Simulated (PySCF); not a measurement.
CH7B2OP (SMILES BOB(C)P)

```json
{"atom": "B", "x (Å)": "0.4619", "y (Å)": "2.2586", "z (Å)": "0.4150"}
{"atom": "O", "x (Å)": "0.2136", "y (Å)": "0.9844", "z (Å)": "0.3348"}
{"atom": "B", "x (Å)": "-0.0335", "y (Å)": "-0.2881", "z (Å)": "0.2627"}
{"atom": "C", "x (Å)": "-1.4232", "y (Å)": "-0.8427", "z (Å)": "-0.2890"}
{"atom": "P", "x (Å)": "1.2954", "y (Å)": "-1.5235", "z (Å)": "0.9714"}
{"atom": "H", "x (Å)": "0.1723", "y (Å)": "2.8419", "z (Å)": "1.3978"}
{"atom": "H", "x (Å)": "0.9720", "y (Å)": "2.8045", "z (Å)": "-0.4977"}
{"atom": "H", "x (Å)": "-1.9877", "y (Å)": "-1.3040", "z (Å)": "0.5200"}
{"atom": "H", "x (Å)": "-2.0398", "y (Å)": "-0.0550", "z (Å)": "-0.7158"}
{"atom": "H", "x (Å)": "-1.2856", "y (Å)": "-1.6115", "z (Å)": "-1.0466"}
{"atom": "H", "x (Å)": "1.2595", "y (Å)": "-2.4173", "z (Å)": "-0.0837"}
{"atom": "H", "x (Å)": "2.3966", "y (Å)": "-0.8479", "z (Å)": "0.4697"}
```

Geometry: GFN2-xTB.

Computed with PBE0/pcSseg-1, SCF density, gas phase, non-relativistic in PySCF 2.14.0.

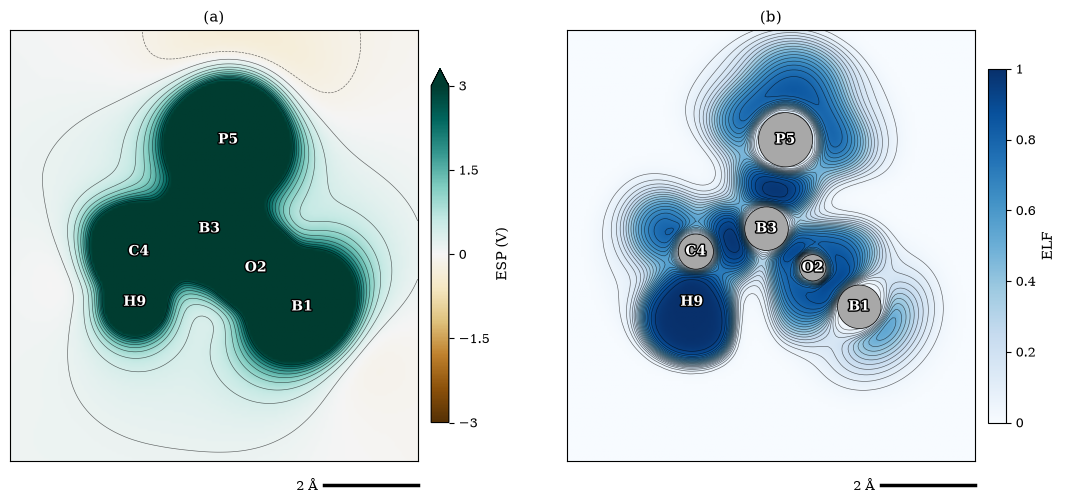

Figure 1. (a) molecular electrostatic potential; (b) ELF on the plane of atoms O2, B3 and P5. Grey discs cover the atomic cores in the ELF map.

What does the map show?

The plane passes through B, O, C, P and H nuclei. B–O (1.30 Å): the ELF peaks at about 0.90 between the atoms; a short, strongly polar bond. C–B (1.59 Å): the ELF peaks at about 1 between the atoms: a shared electron pair. B–P (1.95 Å): the ELF peaks at about 1 between the atoms; a covalent bond. C–H (1.09 Å): the ELF climbs to about 1 towards the hydrogen, as it does in any bond to H (an ordinary covalent bond to hydrogen). The ELF also peaks beside P5, away from the bonds: lone-pair regions. In this plane, outside the dense part of the molecule, the potential is most negative (−0.3 V) near P5.

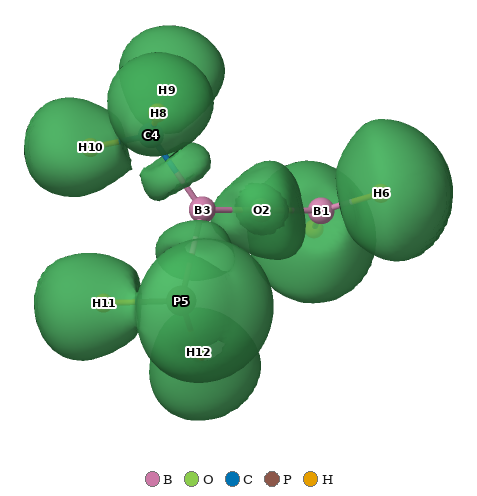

Figure 2. Isosurface of the electron localisation function at 0.75 (green), seen at a tilt. Core shells and regions of very low density are left out.

Identify the bonds, lone pairs and shells in this picture.

The surface consists of one region between bonded B–C atoms (shared pairs), five regions around hydrogen nuclei, one region on O in which the atom's valence shell and bonds are merged and one joined region spread over several atoms (H, P), in which their bonds and any lone pairs are merged.

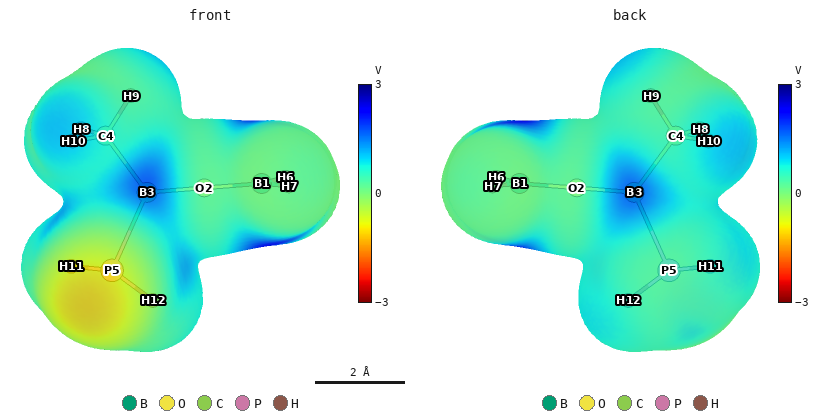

Figure 3. The molecular electrostatic potential painted on the density surface at 0.004 e/bohr³, seen from the front and from behind; the colour scale runs from red (negative) to blue (positive).

Where is the surface potential most negative and most positive?

The most negative region (about −1.2 V, or −28 kcal/mol for a unit charge) lies over P5, the most positive (about +2.1 V, or +48 kcal/mol for a unit charge) over B1.

What dipole moment does the calculation give?

Its dipole moment is 1.25 D.

Time and hardware: the PBE0/pcSseg-1 NMR shielding run behind this (12 atoms in its input) took 14 s of wall time on one thread of Arm Neoverse V1, with a peak memory of 0.59 GiB. The host was shared with other jobs, which can slow a run.
